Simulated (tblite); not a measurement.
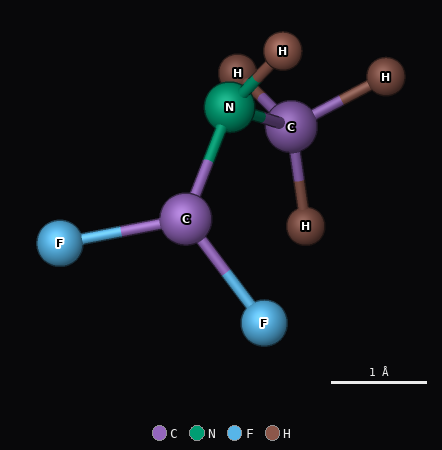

The structure as given in the input (ball-and-stick view, seen at a tilt). Bond lengths as drawn: C–F 1.36 to 1.38 Å, C–H 1.10 to 1.13 Å, C–N 1.42 to 1.43 Å and H–N 1.05 Å.

Run report: C2H4F2N, geometry relaxation (part 1 of 4)

- system: C2H4F2N, multiplicity 2, SMILES CN[C](F)F
- method: GFN2-xTB geometry optimisation, gas phase (tblite 0.8.0)

It belongs to a series of runs on one base structure; here: X = H replaced by NHCH3.

What the program printed
```
step      E/eV     max force
  0    -506.49264    3.214
  1    -506.71058    0.845
  2    -506.74616    0.578
  3    -506.77410    0.463
  4    -506.78789    0.360
  5    -506.79725    0.328
  6    -506.80468    0.322
  7    -506.81162    0.327
  8    -506.81897    0.313
  9    -506.82950    0.385
 10    -506.84407    0.537
 11    -506.86523    0.729
 12    -506.89449    0.828
 13    -506.93021    0.562
 14    -506.91392    2.356
 15    -506.97405    1.386
 16    -507.00691    0.672
 17    -507.01443    0.248
 18    -507.01990    0.219
 19    -507.02192    0.221
 20    -507.02561    0.187
 21    -507.02694    0.117
 22    -507.02801    0.112
 23    -507.02952    0.137
 24    -507.03260    0.256
 25    -507.03786    0.379
 26    -507.04400    0.364
 27    -507.04821    0.189
 28    -507.05009    0.085
 29    -507.05127    0.082
 30    -507.05266    0.096
 31    -507.05377    0.091
 32    -507.05458    0.100
 33    -507.05541    0.108
 34    -507.05678    0.123
 35    -507.05879    0.145
 36    -507.06090    0.130
 37    -507.06213    0.115
 38    -507.06309    0.081
 39    -507.06385    0.122
 40    -507.06480    0.068
 41    -507.06555    0.051
 42    -507.06591    0.051
 43    -507.06631    0.075
 44    -507.06672    0.058
 45    -507.06707    0.162
 46    -507.06805    0.124
 47    -507.06945    0.137
 48    -507.07095    0.274
 49    -507.07139    0.235
 50    -507.07451    0.115
 51    -507.07641    0.243
 52    -507.07927    0.256
 53    -507.08315    0.288
 54    -507.08526    0.184
 55    -507.08821    0.224
 56    -507.08986    0.062
 57    -507.09078    0.054
 58    -507.09135    0.057
 59    -507.09158    0.053
 60    -507.09196    0.071
 61    -507.09245    0.052
 62    -507.09284    0.063
 63    -507.09330    0.068
 64    -507.09394    0.068
 65    -507.09502    0.087
 66    -507.09651    0.137
 67    -507.09828    0.180
 68    -507.10042    0.191
 69    -507.10350    0.216
 70    -507.10805    0.323
 71    -507.11480    0.340
 72    -507.11761    0.467
 73    -507.12420    0.177
 74    -507.12795    0.112
 75    -507.12911    0.157
 76    -507.13004    0.169
 77    -507.13101    0.059
 78    -507.13195    0.055
 79    -507.13233    0.034
 80    -507.13254    0.027
 81    -507.13275    0.028
 82    -507.13284    0.026
 83    -507.13287    0.010
 84    -507.13289    0.009
```

Trajectory as extended XYZ (Å, eV, eV/Å), 85 frames, from step=0 to step=84
```
9
Properties=species:S:1:pos:R:3:forces:R:3 step=0 energy=-506.49264
C    -0.9957    0.0922   -0.2213   -2.4580   0.2790   0.4320
N     0.0772   -0.5574    0.4401    2.9480   0.0270   1.2790
C     1.3951   -0.0776    0.1393   -1.5900  -0.5650   0.4440
F     1.4859    1.2829   -0.0445    0.3610  -0.9790  -0.4780
F     2.0948   -0.8305   -0.7438   -0.2930   0.9770   0.4230
H    -1.7195    0.4233    0.5781    0.4100   0.1360  -0.9510
H    -1.5619   -0.6750   -0.8120    0.5540   0.6260   0.0870
H    -0.7128    0.9502   -0.8447   -0.0900  -0.3610   0.1580
H    -0.0496   -0.6021    1.4836    0.1570  -0.1400  -1.3940
9
Properties=species:S:1:pos:R:3:forces:R:3 step=1 energy=-506.71058
C    -1.0308    0.0962   -0.2152   -0.0470  -0.1990   0.2640
N     0.1193   -0.5570    0.4584    0.1540   0.3660  -0.0540
C     1.3724   -0.0856    0.1456   -0.3490  -0.1350   0.2130
F     1.4911    1.2689   -0.0513    0.3450  -0.6660  -0.3890
F     2.0906   -0.8165   -0.7378   -0.1560   0.7190   0.2530
H    -1.7136    0.4252    0.5646   -0.1480   0.2920  -0.1880
H    -1.5540   -0.6661   -0.8108    0.2860   0.2590  -0.0250
H    -0.7141    0.9450   -0.8424   -0.2040  -0.4290   0.2500
H    -0.0474   -0.6041    1.4637    0.1190  -0.2090  -0.3250
9
Properties=species:S:1:pos:R:3:forces:R:3 step=2 energy=-506.74616
C    -1.0351    0.0931   -0.2100    0.2020  -0.1030   0.1600
N     0.1261   -0.5507    0.4593   -0.4490   0.1570  -0.0890
C     1.3642   -0.0887    0.1499    0.0910   0.0500   0.1810
F     1.4975    1.2562   -0.0587    0.3250  -0.3260  -0.3490
F     2.0875   -0.8029   -0.7329    0.0050   0.4330   0.0630
H    -1.7156    0.4304    0.5600   -0.2370   0.2790  -0.0230
H    -1.5483   -0.6607   -0.8111    0.1620   0.0720  -0.0820
H    -0.7177    0.9372   -0.8379   -0.1650  -0.3170   0.1870
H    -0.0451   -0.6079    1.4562    0.0660  -0.2470  -0.0470
9
Properties=species:S:1:pos:R:3:forces:R:3 step=3 energy=-506.77410
C    -1.0360    0.0896   -0.2028    0.0990  -0.0010   0.1250
N     0.1227   -0.5437    0.4596   -0.4450  -0.0140  -0.1280
C     1.3601   -0.0898    0.1572    0.2070   0.0930   0.2130
F     1.5094    1.2402   -0.0718    0.2510   0.1080  -0.2840
F     2.0857   -0.7838   -0.7282    0.1660   0.0580  -0.1300
H    -1.7219    0.4402    0.5557   -0.2390   0.2080   0.0340
H    -1.5406   -0.6554   -0.8131    0.0380  -0.0870  -0.1050
H    -0.7238    0.9248   -0.8308   -0.0530  -0.0710   0.0350
H    -0.0421   -0.6162    1.4491   -0.0240  -0.2930   0.2400
9
Properties=species:S:1:pos:R:3:forces:R:3 step=4 energy=-506.78789
C    -1.0367    0.0877   -0.1963   -0.0800   0.0700   0.0180
N     0.1159   -0.5400    0.4578   -0.1570  -0.0820   0.0830
C     1.3599   -0.0895    0.1654    0.1900   0.0900   0.1010
F     1.5203    1.2334   -0.0841    0.1510   0.2390  -0.2010
F     2.0876   -0.7722   -0.7279    0.1540  -0.1020  -0.1050
H    -1.7292    0.4492    0.5533   -0.2030   0.1370   0.0340
H    -1.5355   -0.6537   -0.8160   -0.0170  -0.1170  -0.0620
H    -0.7278    0.9171   -0.8265    0.0130   0.0720  -0.0470
H    -0.0409   -0.6260    1.4491   -0.0520  -0.3080   0.1790
9
Properties=species:S:1:pos:R:3:forces:R:3 step=5 energy=-506.79725
C    -1.0395    0.0876   -0.1916   -0.1590   0.0880  -0.0300
N     0.1102   -0.5385    0.4592    0.1600  -0.0120   0.1320
C     1.3624   -0.0878    0.1726    0.0830   0.0850  -0.0330
F     1.5306    1.2323   -0.0964    0.0420   0.1860  -0.1110
F     2.0912   -0.7656   -0.7289    0.0710  -0.1520   0.0020
H    -1.7379    0.4579    0.5519   -0.1400   0.0630  -0.0030
H    -1.5321   -0.6542   -0.8189   -0.0380  -0.0900   0.0030
H    -0.7304    0.9130   -0.8243    0.0460   0.1330  -0.0740
H    -0.0410   -0.6387    1.4513   -0.0650  -0.3010   0.1130
9
Properties=species:S:1:pos:R:3:forces:R:3 step=6 energy=-506.80468
C    -1.0441    0.0890   -0.1884   -0.1030   0.0660  -0.0410
N     0.1087   -0.5370    0.4621    0.2630   0.1040   0.1530
C     1.3659   -0.0848    0.1772   -0.0050   0.0890  -0.1330
F     1.5394    1.2344   -0.1081   -0.0460   0.0780  -0.0410
F     2.0951   -0.7630   -0.7292   -0.0080  -0.1490   0.1080
H    -1.7474    0.4659    0.5508   -0.0660  -0.0040  -0.0450
H    -1.5301   -0.6563   -0.8209   -0.0340  -0.0350   0.0750
H    -0.7317    0.9121   -0.8239    0.0410   0.1200  -0.0540
H    -0.0422   -0.6545    1.4553   -0.0430  -0.2690  -0.0220
9
Properties=species:S:1:pos:R:3:forces:R:3 step=7 energy=-506.81162
C    -1.0490    0.0914   -0.1861    0.0190   0.0300  -0.0160
N     0.1106   -0.5331    0.4673    0.2160   0.2340   0.0750
C     1.3697   -0.0799    0.1789   -0.0870   0.0750  -0.1460
F     1.5466    1.2381   -0.1199   -0.1070  -0.0150  -0.0020
F     2.0988   -0.7638   -0.7274   -0.0580  -0.1280   0.1750
H    -1.7579    0.4734    0.5490    0.0160  -0.0620  -0.0840
H    -1.5290   -0.6590   -0.8213   -0.0120   0.0250   0.1380
H    -0.7322    0.9135   -0.8244    0.0160   0.0630  -0.0090
H    -0.0442   -0.6747    1.4588   -0.0030  -0.2210  -0.1300
9
Properties=species:S:1:pos:R:3:forces:R:3 step=8 energy=-506.81897
C    -1.0528    0.0945   -0.1839    0.1330   0.0060   0.0090
N     0.1149   -0.5246    0.4734    0.0570   0.3080   0.0030
C     1.3726   -0.0731    0.1783   -0.1160   0.0550  -0.0920
F     1.5522    1.2422   -0.1324   -0.1380  -0.0690   0.0030
F     2.1019   -0.7675   -0.7227   -0.0780  -0.1030   0.2010
H    -1.7684    0.4799    0.5458    0.0900  -0.1010  -0.0980
H    -1.5281   -0.6616   -0.8191    0.0170   0.0710   0.1770
H    -0.7324    0.9161   -0.8250   -0.0150  -0.0040   0.0360
H    -0.0462   -0.7001    1.4605    0.0500  -0.1620  -0.2390
9
Properties=species:S:1:pos:R:3:forces:R:3 step=9 energy=-506.82950
C    -1.0557    0.0994   -0.1807    0.2170  -0.0070   0.0350
N     0.1209   -0.5069    0.4822   -0.1730   0.3230  -0.0610
C     1.3750   -0.0623    0.1763   -0.1010   0.0210   0.0260
F     1.5575    1.2476   -0.1502   -0.1540  -0.0950  -0.0200
F     2.1052   -0.7753   -0.7124   -0.0750  -0.0720   0.1970
H    -1.7815    0.4872    0.5394    0.1610  -0.1210  -0.0760
H    -1.5266   -0.6641   -0.8125    0.0520   0.0970   0.1870
H    -0.7331    0.9199   -0.8253   -0.0470  -0.0660   0.0690
H    -0.0480   -0.7395    1.4581    0.1180  -0.0790  -0.3580
9
Properties=species:S:1:pos:R:3:forces:R:3 step=10 energy=-506.84407
C    -1.0564    0.1061   -0.1760    0.2220  -0.0040   0.0420
N     0.1265   -0.4776    0.4936   -0.3910   0.2490  -0.0360
C     1.3762   -0.0476    0.1743   -0.0310  -0.0210   0.1720
F     1.5612    1.2535   -0.1745   -0.1510  -0.0970  -0.0650
F     2.1082   -0.7877   -0.6949   -0.0550  -0.0390   0.1720
H    -1.7957    0.4944    0.5295    0.2010  -0.1030   0.0030
H    -1.5237   -0.6657   -0.8001    0.0800   0.0810   0.1460
H    -0.7346    0.9242   -0.8247   -0.0630  -0.0940   0.0680
H    -0.0481   -0.7936    1.4475    0.1890   0.0270  -0.5020
9
Properties=species:S:1:pos:R:3:forces:R:3 step=11 energy=-506.86523
C    -1.0544    0.1154   -0.1694    0.1080   0.0100   0.0200
N     0.1292   -0.4331    0.5096   -0.4860   0.0800   0.1250
C     1.3764   -0.0286    0.1742    0.0780  -0.0700   0.3100
F     1.5617    1.2591   -0.2073   -0.1310  -0.0900  -0.1220
F     2.1104   -0.8057   -0.6670   -0.0330  -0.0020   0.1340
H    -1.8096    0.5011    0.5163    0.1830  -0.0320   0.1460
H    -1.5184   -0.6662   -0.7799    0.0910   0.0060   0.0350
H    -0.7375    0.9288   -0.8230   -0.0550  -0.0690   0.0180
H    -0.0442   -0.8648    1.4213    0.2450   0.1670  -0.6660
9
Properties=species:S:1:pos:R:3:forces:R:3 step=12 energy=-506.89449
C    -1.0495    0.1264   -0.1621   -0.1340   0.0340  -0.0380
N     0.1261   -0.3770    0.5320   -0.3080  -0.1510   0.3620
C     1.3753   -0.0084    0.1784    0.1770  -0.1000   0.3900
F     1.5561    1.2618   -0.2457   -0.0810  -0.0790  -0.1760
F     2.1102   -0.8281   -0.6288   -0.0300   0.0300   0.0950
H    -1.8189    0.5056    0.5032    0.0750   0.0970   0.3290
H    -1.5104   -0.6653   -0.7536    0.0810  -0.1370  -0.1430
H    -0.7417    0.9333   -0.8208   -0.0210   0.0150  -0.0820
H    -0.0337   -0.9423    1.3721    0.2400   0.2900  -0.7370
9
Properties=species:S:1:pos:R:3:forces:R:3 step=13 energy=-506.93021
C    -1.0446    0.1367   -0.1561   -0.3890   0.0610  -0.0890
N     0.1181   -0.3225    0.5596    0.1380  -0.2530   0.4060
C     1.3739    0.0074    0.1893    0.1960  -0.0390   0.3630
F     1.5446    1.2586   -0.2825   -0.0100  -0.0600  -0.2000
F     2.1061   -0.8487   -0.5868   -0.0500   0.0280   0.0740
H    -1.8209    0.5081    0.4965   -0.0940   0.2300   0.4640
H    -1.5004   -0.6649   -0.7286    0.0580  -0.2910  -0.3140
H    -0.7467    0.9366   -0.8192    0.0230   0.1280  -0.1950
H    -0.0166   -1.0054    1.3027    0.1290   0.1970  -0.5100
9
Properties=species:S:1:pos:R:3:forces:R:3 step=14 energy=-506.91392
C    -1.0479    0.1544   -0.1434   -0.5000   0.0950  -0.1510
N     0.1111   -0.2365    0.6091    0.2590  -1.9050   1.3620
C     1.3769    0.0369    0.2146    0.2270   0.2000  -0.0810
F     1.5391    1.2528   -0.3574    0.0120  -0.2670  -0.0070
F     2.1029   -0.8752   -0.5199   -0.2340   0.1320   0.2350
H    -1.8396    0.5268    0.4901   -0.1110   0.2280   0.4630
H    -1.4813   -0.6707   -0.6972    0.0900  -0.3200  -0.3390
H    -0.7560    0.9416   -0.8185    0.0180   0.2370  -0.3010
H     0.0084   -1.1241    1.1974    0.2400   1.6010  -1.1810
9
Properties=species:S:1:pos:R:3:forces:R:3 step=15 energy=-506.97405
C    -1.0506    0.1520   -0.1484   -0.3240   0.0570   0.0840
N     0.1028   -0.2505    0.6220    0.7700   0.7620  -0.5750
C     1.3761    0.0262    0.2331   -0.0640   0.4180  -0.0630
F     1.5229    1.2348   -0.3502    0.0700  -0.0350  -0.0230
F     2.0904   -0.8689   -0.5109   -0.0450  -0.1630   0.1270
H    -1.8200    0.5226    0.5129   -0.2260   0.2070   0.2780
H    -1.4759   -0.6749   -0.7058    0.0300  -0.2730  -0.2660
H    -0.7575    0.9396   -0.8230    0.0290   0.2190  -0.2280
H     0.0254   -1.0749    1.1451   -0.2400  -1.1920   0.6650
9
Properties=species:S:1:pos:R:3:forces:R:3 step=16 energy=-507.00691
C    -1.0550    0.1577   -0.1436   -0.1990   0.0360   0.0290
N     0.1079   -0.2326    0.6337    0.3640  -0.5420   0.1600
C     1.3788    0.0414    0.2341   -0.0310   0.1980  -0.1040
F     1.5274    1.2359   -0.3712    0.0560  -0.0220  -0.0190
F     2.0914   -0.8769   -0.4948   -0.1190  -0.0320   0.2010
H    -1.8327    0.5320    0.5108   -0.1110   0.1400   0.2300
H    -1.4715   -0.6795   -0.7006    0.0840  -0.1440  -0.1720
H    -0.7595    0.9439   -0.8251   -0.0250   0.1300  -0.1500
H     0.0268   -1.1159    1.1315   -0.0190   0.2370  -0.1750
9
Properties=species:S:1:pos:R:3:forces:R:3 step=17 energy=-507.01443
C    -1.0582    0.1577   -0.1425   -0.0880   0.0080   0.0160
N     0.1127   -0.2407    0.6323    0.0980  -0.2280  -0.0070
C     1.3794    0.0449    0.2329    0.0110   0.0470  -0.0470
F     1.5307    1.2362   -0.3714    0.0210   0.0420  -0.0430
F     2.0909   -0.8759   -0.4946   -0.0740  -0.0390   0.1770
H    -1.8364    0.5356    0.5148   -0.0140   0.0670   0.1520
H    -1.4705   -0.6824   -0.7054    0.0920  -0.0380  -0.0790
H    -0.7600    0.9454   -0.8273   -0.0570   0.0390  -0.0500
H     0.0248   -1.1148    1.1361    0.0100   0.1020  -0.1190
9
Properties=species:S:1:pos:R:3:forces:R:3 step=18 energy=-507.01990
C    -1.0628    0.1613   -0.1395    0.0460   0.0080   0.0310
N     0.1151   -0.2340    0.6427   -0.1000  -0.1250  -0.1490
C     1.3804    0.0537    0.2392   -0.0100   0.0150  -0.0730
F     1.5287    1.2329   -0.3867    0.0230   0.0660  -0.0320
F     2.0857   -0.8817   -0.4739   -0.0210  -0.0460   0.1550
H    -1.8391    0.5424    0.5239    0.0570  -0.0140   0.0290
H    -1.4627   -0.6873   -0.7049    0.0820   0.0780   0.0240
H    -0.7638    0.9484   -0.8309   -0.0930  -0.0380   0.0510
H     0.0321   -1.1296    1.1049    0.0160   0.0570  -0.0370
9
Properties=species:S:1:pos:R:3:forces:R:3 step=19 energy=-507.02192
C    -1.0635    0.1623   -0.1385    0.0610   0.0000   0.0310
N     0.1153   -0.2347    0.6421   -0.1170  -0.0110  -0.1870
C     1.3802    0.0561    0.2391   -0.0230   0.0070  -0.0340
F     1.5280    1.2333   -0.3899    0.0250   0.0630  -0.0440
F     2.0837   -0.8843   -0.4662    0.0220  -0.0530   0.1180
H    -1.8383    0.5434    0.5274    0.0590  -0.0290   0.0070
H    -1.4596   -0.6875   -0.7048    0.0540   0.0860   0.0330
H    -0.7662    0.9489   -0.8313   -0.0890  -0.0340   0.0640
H     0.0339   -1.1315    1.0970    0.0090  -0.0280   0.0130
9
Properties=species:S:1:pos:R:3:forces:R:3 step=20 energy=-507.02561
C    -1.0642    0.1654   -0.1353    0.0440  -0.0080   0.0170
N     0.1139   -0.2338    0.6399   -0.0880   0.0630  -0.1520
C     1.3786    0.0632    0.2391   -0.0240   0.0130   0.0210
F     1.5262    1.2349   -0.4009    0.0270   0.0040  -0.0530
F     2.0796   -0.8930   -0.4432    0.0970  -0.0320   0.0480
H    -1.8355    0.5454    0.5350    0.0320  -0.0480  -0.0170
H    -1.4509   -0.6862   -0.7024   -0.0310   0.0660   0.0210
H    -0.7736    0.9503   -0.8312   -0.0590   0.0120   0.0590
H     0.0395   -1.1402    1.0739    0.0020  -0.0700   0.0560
9
Properties=species:S:1:pos:R:3:forces:R:3 step=21 energy=-507.02694
C    -1.0641    0.1662   -0.1338    0.0050  -0.0040  -0.0090
N     0.1125   -0.2353    0.6355   -0.0260   0.0670  -0.0900
C     1.3775    0.0658    0.2383   -0.0020   0.0070   0.0350
F     1.5269    1.2361   -0.4052    0.0150  -0.0370  -0.0500
F     2.0800   -0.8963   -0.4343    0.1130  -0.0090   0.0300
H    -1.8341    0.5453    0.5373    0.0060  -0.0460  -0.0010
H    -1.4482   -0.6841   -0.7016   -0.0770   0.0310  -0.0050
H    -0.7777    0.9509   -0.8299   -0.0350   0.0480   0.0390
H     0.0409   -1.1427    1.0685    0.0010  -0.0570   0.0500
9
Properties=species:S:1:pos:R:3:forces:R:3 step=22 energy=-507.02801
C    -1.0642    0.1667   -0.1329   -0.0330   0.0020  -0.0330
N     0.1112   -0.2368    0.6308    0.0330   0.0200  -0.0150
C     1.3767    0.0678    0.2378    0.0260  -0.0090   0.0290
F     1.5284    1.2363   -0.4093    0.0000  -0.0650  -0.0420
F     2.0827   -0.8982   -0.4276    0.1060   0.0180   0.0330
H    -1.8335    0.5445    0.5387   -0.0150  -0.0410   0.0210
H    -1.4479   -0.6819   -0.7014   -0.1060   0.0010  -0.0290
H    -0.7814    0.9522   -0.8280   -0.0140   0.0740   0.0180
H     0.0416   -1.1447    1.0666    0.0030   0.0000   0.0190
9
Properties=species:S:1:pos:R:3:forces:R:3 step=23 energy=-507.02952
C    -1.0650    0.1671   -0.1325   -0.0680   0.0090  -0.0540
N     0.1101   -0.2397    0.6237    0.0900  -0.0290   0.0620
C     1.3765    0.0694    0.2375    0.0570  -0.0300   0.0120
F     1.5308    1.2354   -0.4146   -0.0210  -0.0850  -0.0320
F     2.0888   -0.8995   -0.4198    0.0900   0.0420   0.0440
H    -1.8331    0.5427    0.5406   -0.0330  -0.0350   0.0470
H    -1.4502   -0.6787   -0.7023   -0.1240  -0.0240  -0.0540
H    -0.7863    0.9551   -0.8250    0.0060   0.0910  -0.0050
H     0.0420   -1.1457    1.0671    0.0030   0.0610  -0.0200
9
Properties=species:S:1:pos:R:3:forces:R:3 step=24 energy=-507.03260
C    -1.0679    0.1682   -0.1327   -0.1020   0.0180  -0.0700
N     0.1087   -0.2446    0.6104    0.1570  -0.1150   0.1670
C     1.3776    0.0726    0.2380    0.0950  -0.0640  -0.0260
F     1.5349    1.2312   -0.4272   -0.0490  -0.1040  -0.0170
F     2.1034   -0.9019   -0.4012    0.0560   0.0810   0.0670
H    -1.8327    0.5380    0.5464   -0.0520  -0.0280   0.0770
H    -1.4574   -0.6729   -0.7052   -0.1350  -0.0420  -0.0830
H    -0.7966    0.9633   -0.8189    0.0310   0.0960  -0.0300
H     0.0435   -1.1480    1.0653   -0.0010   0.1580  -0.0840
9
Properties=species:S:1:pos:R:3:forces:R:3 step=25 energy=-507.03786
C    -1.0744    0.1705   -0.1341   -0.1100   0.0280  -0.0630
N     0.1079   -0.2528    0.5877    0.2110  -0.1880   0.2530
C     1.3811    0.0774    0.2398    0.1240  -0.0910  -0.0900
F     1.5406    1.2212   -0.4515   -0.0770  -0.1200   0.0040
F     2.1314   -0.9054   -0.3645   -0.0020   0.1300   0.0960
H    -1.8319    0.5285    0.5593   -0.0610  -0.0260   0.0940
H    -1.4728   -0.6628   -0.7118   -0.1230  -0.0350  -0.1040
H    -0.8156    0.9801   -0.8083    0.0560   0.0680  -0.0470
H     0.0472   -1.1508    1.0583   -0.0180   0.2350  -0.1430
9
Properties=species:S:1:pos:R:3:forces:R:3 step=26 energy=-507.04400
C    -1.0838    0.1741   -0.1365   -0.0660   0.0310  -0.0160
N     0.1088   -0.2622    0.5605    0.1960  -0.1890   0.2410
C     1.3874    0.0827    0.2424    0.1120  -0.0850  -0.1520
F     1.5457    1.2049   -0.4848   -0.0810  -0.1200   0.0170
F     2.1681   -0.9087   -0.3125   -0.0680   0.1690   0.1110
H    -1.8306    0.5151    0.5791   -0.0400  -0.0350   0.0710
H    -1.4946   -0.6497   -0.7219   -0.0740   0.0140  -0.0920
H    -0.8402    1.0033   -0.7947    0.0700  -0.0020  -0.0340
H     0.0527   -1.1535    1.0432   -0.0500   0.2170  -0.1470
```

Cost: the GFN2-xTB geometry optimisation behind this (9 atoms in its input) took 0.2 s (wall time) on one thread of Arm Neoverse V2, with a peak memory of 0.18 GiB. The host was shared with other jobs, which can slow a run.
